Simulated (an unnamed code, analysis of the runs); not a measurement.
# A defect in a wire: W wire along [111], 2 atoms a period, Zn in place of one W, part 3 of 4

Wanted: the relaxed defect and the transmission past it, beside the channels of the perfect wire.

unnamed code; DFT PBE, plane waves, PAW; relaxation of a wire's period (the session's first sound run).

So far. Step 2 (The relaxed wire): The cell's length comes to 2.558 Å with spin left out. Step 3 (Bands of the perfect wire): At the computed energy nearest the Fermi level there are 6 channels a spin.

### Step 5. The open system

This step: DFT PBE, plane waves, PAW; transmission of a junction in a wire (unnamed code).

The cell is now read as a scatterer between two semi-infinite leads, named by two sites one period apart. The scattering states in its self-consistent potential are matched to the leads' states at each energy. One point across is taken, as for a wire in vacuum.

Input file input.yaml:

```yaml
crystal:
  lattice:
    - [9.042, 0.0, 0.0]
    - [0.0, 8.094, 0.0]
    - [0.0, 0.0, 23.0212762516]
  atoms:
    - { symbol: W, position: [0.4030039814, 0.4229607116, 0.0004023235] }
    - { symbol: W, position: [0.5969438177, 0.57705745, 0.0736717627] }
    - { symbol: W, position: [0.4030039814, 0.4229607116, 0.1115134527] }
    - { symbol: W, position: [0.5969438177, 0.57705745, 0.1847828484] }
    - { symbol: W, position: [0.4030039814, 0.4229607116, 0.2226245384] }
    - { symbol: W, position: [0.5969438177, 0.57705745, 0.2958939776] }
    - { symbol: W, position: [0.3986655607, 0.5065394119, 0.3507062298] }
    - { symbol: W, position: [0.5742770405, 0.4675898196, 0.4285790628] }
    - { symbol: W, position: [0.4061039593, 0.5293007166, 0.5034246092] }
    - { symbol: Zn, position: [0.6853237116, 0.652039659, 0.5131329328], spin: 0.3 }
    - { symbol: W, position: [0.5669078744, 0.3892763776, 0.569585624] }
    - { symbol: W, position: [0.5315652511, 0.6373842352, 0.6229633337] }
    - { symbol: W, position: [0.4030039814, 0.4229607116, 0.6670690118] }
    - { symbol: W, position: [0.5969438177, 0.57705745, 0.7403384076] }
    - { symbol: W, position: [0.4030039814, 0.4229607116, 0.7781800976] }
    - { symbol: W, position: [0.5969438177, 0.57705745, 0.8514495368] }
    - { symbol: W, position: [0.4030039814, 0.4229607116, 0.8892912268] }
    - { symbol: W, position: [0.5969438177, 0.57705745, 0.9625606225] }
magnetization:
  spin_polarized: true
kpoints:
  mp_grid: { grid: [1, 1, 4] }
scf:
  occupations: { method: fermi_dirac, width: 0.05 }
hamiltonian:
  xc: pbe
output:
  transmission:
    e_range: [-1.5, 1.5]
    de: 0.05
    kmesh: [1, 1]
    reduced_basis: true
    leads: [[16, 0]]
  dos: { projected: true, e_range: [-4, 3] }
  write_potential: true
  write_density: true
  volumetric_format: npy
  elf: true
basis:
  ecutwfc: "340 eV"
```

Launch:

```
> dft run input.yaml --threads 8 --pin off --max-ram 16384MiB --backend cpu --events-out ev --progress --plain --runs-dir out
```

Numbers of over 12 decimals in the logs are rounded to 6 here.

Log:

```text
[...]
Crystal: 18 atoms, lattice volume = 1684.834 Å³
Basis set: ecut = 340 eV, 24031 PW (Γ)
Bands: 151, of which v1, the nominal top of the filled ones, is band 125 counted from 1 (124 counted from 0)
Symmetry: 1 space group operations
[...]
k-points: 3 of 4 (time reversal used)
[...]
Starting moments: Σ|m| = 0.3 μB on 1 of 18 sites
[...]
SCF iter   1: F=—  HF=-179816.417007 eV  |F-HF|=—  |Δ(HF+E_count)|=         —  Δρ=2.06e-2 (↑2.06e-2 ↓1.99e-2)  dr2=8.96e1  dr2_m=1.57e-1  M=0.032 μB ∫|m|=0.048 μB  β_m=0.30  ethr=3.10e-3  ⟨swp⟩=8.0  Hψ=3748  notcnv=0
[...]
SCF iter  51: F=-179795.249063 eV  HF=-179795.249063 eV  |F-HF|=6.46e-9  |Δ(HF+E_count)|=  2.91e-11  Δρ=1.72e-7 (↑1.69e-7 ↓1.72e-7)  dr2=7.35e-9  dr2_m=1.79e-10  M=3.671 μB ∫|m|=5.054 μB  ethr=2.94e-12  ⟨swp⟩=1.0  Hψ=2760  notcnv=0
SCF 1 converged in 51 iterations: F = -179795.249063 eV  dr2 = 7.35e-9
[...]
transmission: 52 of 312 steps passed
transmission: 78 of 312 steps passed
[...]
transmission: 312 of 312 steps passed
WARN: The output density's exchange-correlation potential varies sharply where the density is thin. Do not read a vacuum level from v_tot or v_xc, or from such a field of the output density. On a cell that repeats whose density bears no net charge and no dipole along the vacuum's axis use v_es (v_loc + v_h of the components); under efield.dipole_correction with no amplitude use v_es + v_field, which holds any externa [...]
SCF converged after 51 iterations
Stability not told: the SCF's own minimisation came to no verdict on its close, and a probe of this close did not settle it; the lowest value that the minimisation read is 1.1e-1 (residual 2.9e-1): no lower mode is shown, and none is ruled out
Magnetization: 3.6706 μB (126.8353 up, 123.1647 down)
Absolute magnetization: 5.0913 μB (∫|ρ↑−ρ↓|, with the PAW one-centre terms)
[...]
Per-site moments (μB) at R_I (Å): [(0.288129, 0.957650), (0.374806, 0.957650), (-0.040956, 0.957650), (-0.062732, 0.957650), (0.390794, 0.957650), (0.038484, 0.934500), (0.031317, 0.934500), (0.037862, 0.970089), (0.016268, 0.970089), (0.00245058, 1.093402), (0.0028113, 0.980062), (0.031229, 0.958064), (0.015457, 0.958064), (0.350605, 0.957650), (-0.078919, 0.957650), (0.059902, 0.957650), (0.250146, 0.957650), (0.053024, 0.957650)]
Free energy (F): -179795.249063 eV
[...]
Internal energy: -179795.025688 eV  (E = F + TS)
E sigma→0 (E₀):  -179795.137375 eV
Entropy (-TS):   -0.223374 eV (-12.410 meV/atom)
Fermi energy:    0.410087 eV
[...]
--- Band table (eV; the first three rows and the last of 6) ---
  k-point 0 ↑: bands = [... 121 lower, 0.1061, 0.1765, 0.2653, 0.3014, 0.3622, 0.3927, 0.4096, 0.5407, ... 22 higher]
  k-point 1 ↑: bands = [... 121 lower, 0.1025, 0.2182, 0.2542, 0.2954, 0.3438, 0.3907, 0.4043, 0.5329, ... 22 higher]
  k-point 2 ↑: bands = [... 121 lower, 0.0722, 0.1662, 0.2752, 0.2967, 0.3303, 0.3825, 0.4712, 0.4740, ... 22 higher]
  k-point 2 ↓: bands = [... 121 lower, 0.2394, 0.3128, 0.5030, 0.5211, 0.5673, 0.6094, 0.6587, 0.7118, ... 22 higher]
--- Transmission ---
  basis      : 523 plane waves across, 26 finite elements along
  points     : 1, standing for a mesh of 1 x 1
[...]
crystal 0  : W2, at the sites [16, 0], period 2.5579 Å, over 15.35 Å; its Hamiltonian steps by up to 224.3 meV: too much for a lead, lay more layers or, if its atoms are ordered, name the step of that order
[...]
channels       : 6.000000e0 up, 4.000000e0 down
[...]
junction   : crystal 0 to crystal 0, -0.43 to 20.04 Å
    transmission   : 1.345244e0 up, 1.576416e0 down
    error estimate : 3.123963e-4 up, 1.208297e-4 down from the reduction of the transverse basis, at the most 9.394125e-4 at -0.650000 eV
[...]
```

Elapsed: 8.5 min, on 8 threads of Arm Neoverse V2, shared host; peak memory 5.1 GiB.

This step gave:

| Property | Result |
| --- | --- |
| energy at zero smearing | -179795.1374 eV |
| total moment | 3.671 μB |
| absolute moment | 5.091 μB |
| transmission at the energy nearest the Fermi level, spin up | 1.345 |
| transmission at the energy nearest the Fermi level, spin down | 1.576 |
| channels at the energy nearest the Fermi level, spin up | 6 |
| channels at the energy nearest the Fermi level, spin down | 4 |
| step of the lead's Hamiltonian | 224.3 meV |

The transmission by energy, zero at the Fermi level:

| energy (eV) | spin up | spin down |
| --- | --- | --- |
| -1.50 | 0.929 | 0.820 |
| -1.30 | 1.10 | 1.08 |
| -1.15 | 1.86 | 1.46 |
| -1.10 | 1.96 | 1.51 |
| -0.95 | 1.82 | 1.37 |
| -0.80 | 1.67 | 1.50 |
| -0.60 | 1.60 | 1.55 |
| -0.45 | 1.76 | 1.69 |
| -0.30 | 2.12 | 1.55 |
| -0.25 | 2.01 | 1.53 |
| -0.10 | 1.58 | 1.56 |
| 0.00 | 1.35 | 1.58 |
| 0.10 | 1.32 | 1.61 |
| 0.20 | 1.64 | 1.92 |
| 0.25 | 1.36 | 1.97 |
| 0.45 | 1.26 | 1.91 |
| 0.60 | 1.90 | 1.74 |
| 0.70 | 1.92 | 1.10 |
| 0.80 | 1.41 | 1.54 |
| 0.95 | 0.947 | 0.779 |
| 1.15 | 0.215 | 0.817 |
| 1.30 | 0.387 | 0.810 |
| 1.50 | 0.390 | 1.08 |

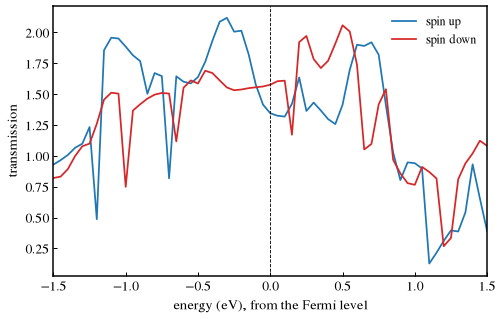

Transmission against energy.

Table of open channels of the lead by energy, zero at the Fermi level:

| energy (eV) | spin up | spin down |
| --- | --- | --- |
| -1.400 | 3 | 3 |
| -1.200 | 1 | 3 |
| -1.000 | 3 | 1 |
| -0.800 | 4 | 3 |
| -0.600 | 4 | 4 |
| -0.400 | 4 | 4 |
| -0.200 | 6 | 4 |
| 0.000 | 6 | 4 |
| 0.200 | 5 | 6 |
| 0.400 | 5 | 8 |
| 0.600 | 4 | 7 |
| 0.800 | 4 | 4 |
| 1.000 | 3 | 4 |
| 1.200 | 4 | 3 |
| 1.400 | 3 | 4 |

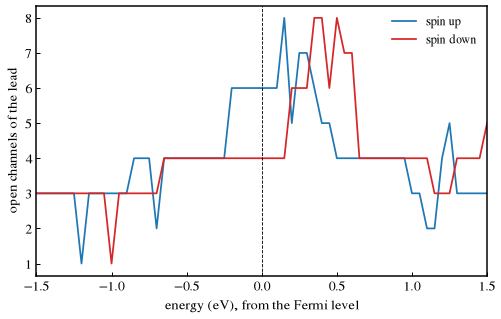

Open channels of the lead against energy.

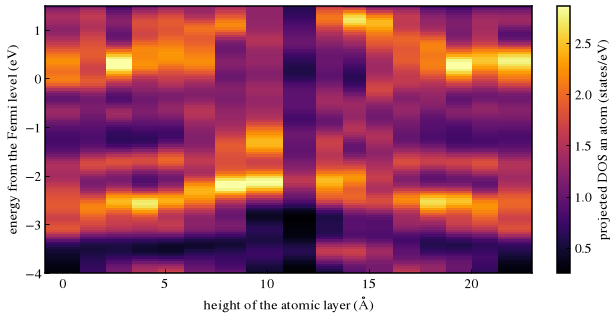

Projected DOS an atom over height of the atomic layer and energy from the Fermi level.  broadened by a Gaussian of 0.15 eV, since few k-points sample the long cell.

Site moment by atom:

| atom | site moment (μB) |
| --- | --- |
| W1 | 0.288 |
| W2 | 0.375 |
| W3 | -0.041 |
| W4 | -0.063 |
| W5 | 0.391 |
| W6 | 0.038 |
| W7 | 0.031 |
| W8 | 0.038 |
| W9 | 0.016 |
| Zn10 | 0.002 |
| W11 | 0.003 |
| W12 | 0.031 |
| W13 | 0.015 |
| W14 | 0.351 |
| W15 | -0.079 |
| W16 | 0.060 |
| W17 | 0.250 |
| W18 | 0.053 |

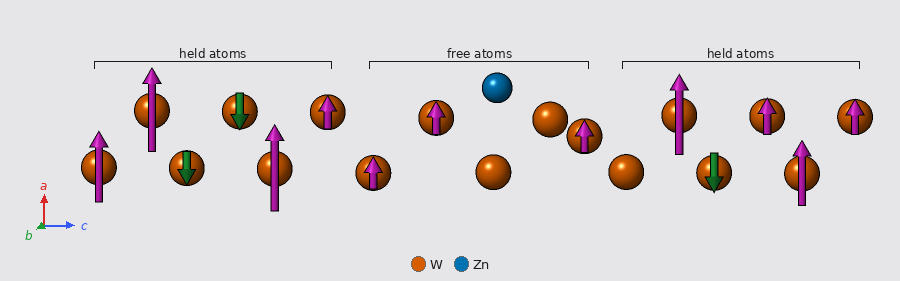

Site moment as arrows, the longest 0.391 μB. Up and down stand for the sign. Arrows give size and sign along the axis of quantisation, drawn up and down the page. Each arrow also spans its atom, so small moments look longer than they are. The two directions have two colours.

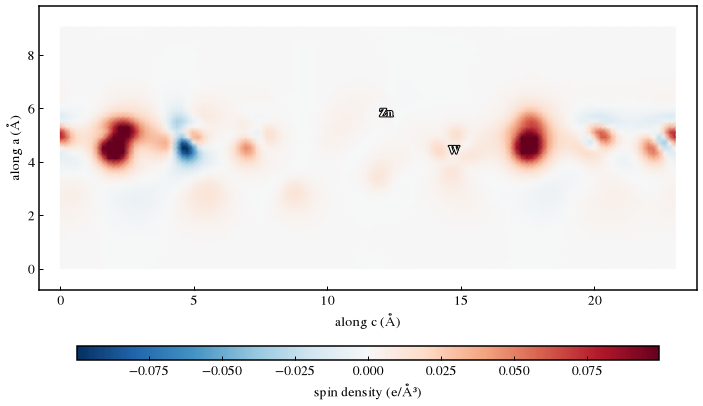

Spin density in the ca plane at fractional y = 0.637, with atoms of Zn and W within 0.2 Å of it.

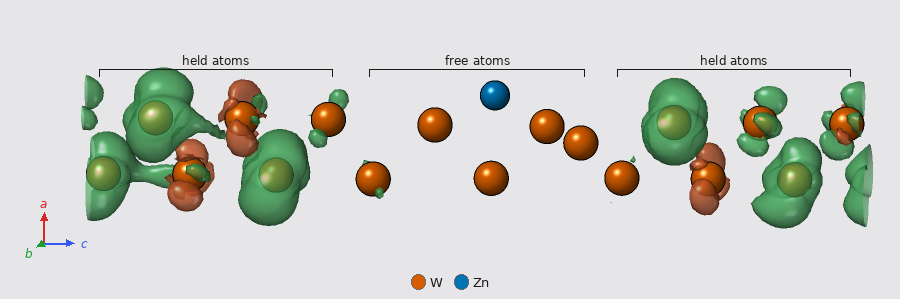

Surfaces of spin density = ±0.03 e/Å³, which hold about 50 % of the integral of its size. The two colours are the two signs.

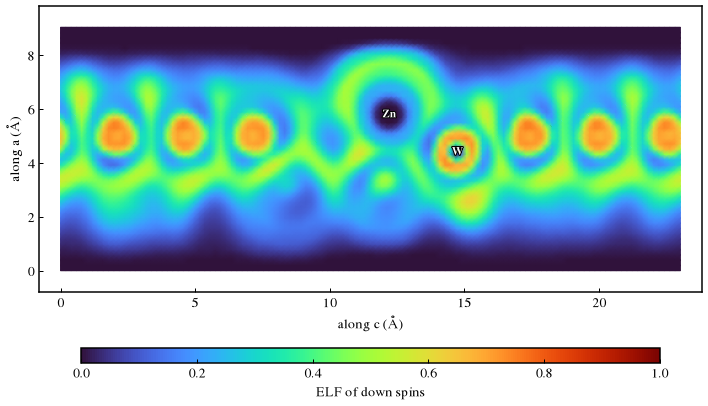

ELF of down spins in the ca plane at fractional y = 0.637, with atoms of Zn and W within 0.2 Å of it. It is the smooth field of the valence electrons, not physical close to the nuclei.

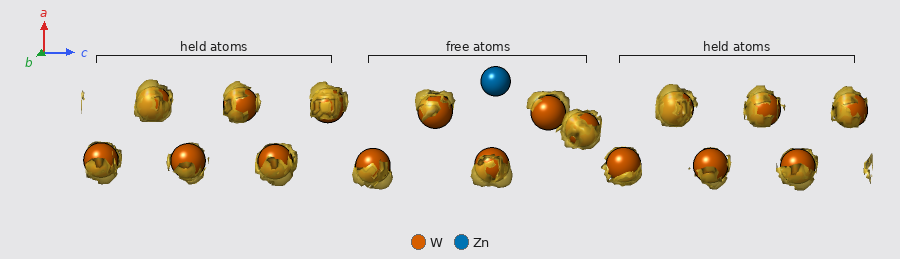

Surface of ELF of down spins = 0.7.

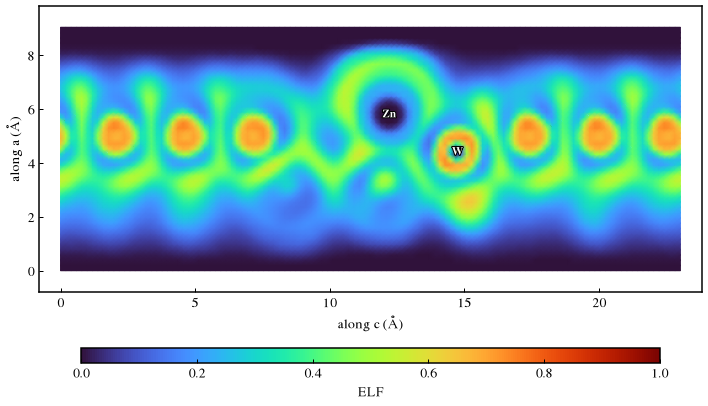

ELF in the ca plane at fractional y = 0.637, with atoms of Zn and W within 0.2 Å of it. It is the smooth field of the valence electrons, not physical close to the nuclei.

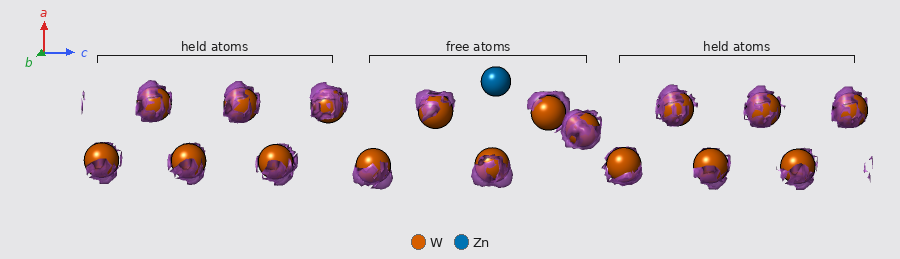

Surface of ELF = 0.7.

The transmission at the computed energy nearest the Fermi level is 1.35 and 1.58 for spin up and down, with 6 spin-up and 4 spin-down channels open in the lead. The lead's Hamiltonian steps by 224.3 meV, which the program calls too much for a lead.

### Step 6. Conductance and thermopower from T(E)

This step: Landauer integrals over the computed T(E), interpolated linearly between its energies (analysis of the runs above).

Conductance and thermopower are moments of T(E) over the thermal window; sliding the window along E stands for a gate that leaves T(E) rigid.

Numbers from this step:

```yaml
conductance_at_300_k_interpolated_from_t_e: 1.475 G₀
thermopower_at_300_k: 2.418 μV/K
lorenz_number_over_l0: 1.019
spin_polarisation_of_the_transmission: -7.913 %
```

T(E) held rigid; rough near sharp steps of T(E). Conductance at 300 K against shift of the leads' level:

| shift of the leads' level (eV) | conductance at 300 K (G₀) |
| --- | --- |
| -1.0 | 1.51 |
| -0.8 | 1.54 |
| -0.6 | 1.52 |
| -0.4 | 1.79 |
| -0.2 | 1.74 |
| 0.0 | 1.47 |
| 0.2 | 1.61 |
| 0.4 | 1.56 |
| 0.6 | 1.72 |
| 0.8 | 1.36 |
| 1.0 | 0.847 |

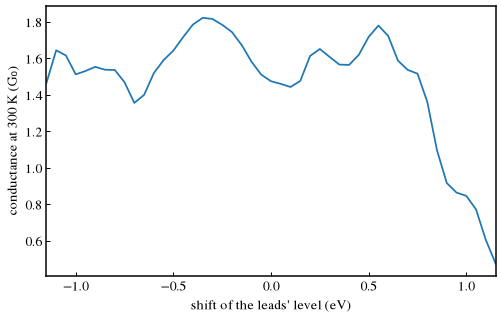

Conductance at 300 K, plotted against shift of the leads' level.

T(E) held rigid; rough near sharp steps of T(E). Thermopower at 300 K against shift of the leads' level:

| shift of the leads' level (eV) | thermopower at 300 K (μV/K) |
| --- | --- |
| -1.00 | 4.13 |
| -0.75 | 9.79 |
| -0.50 | -5.63 |
| -0.25 | 2.91 |
| 0.00 | 2.42 |
| 0.25 | 0.822 |
| 0.50 | -6.98 |
| 0.75 | 7.96 |
| 1.00 | 7.33 |

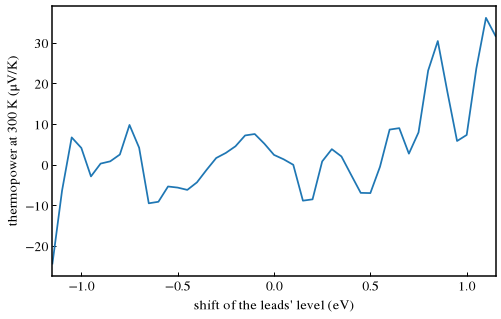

Thermopower at 300 K, plotted against shift of the leads' level.

(Part 3 of 4 ends here.)

[Logs are printed without paths, hosts, clocks, repeated set-up lines and the standing remarks that a program may print on its own settings, such as how far it seeks lower states.]

[Hosts, paths, dates, database ids (printed as entryN), source tags and the programs' standing remarks are cut or masked in the printed files.]
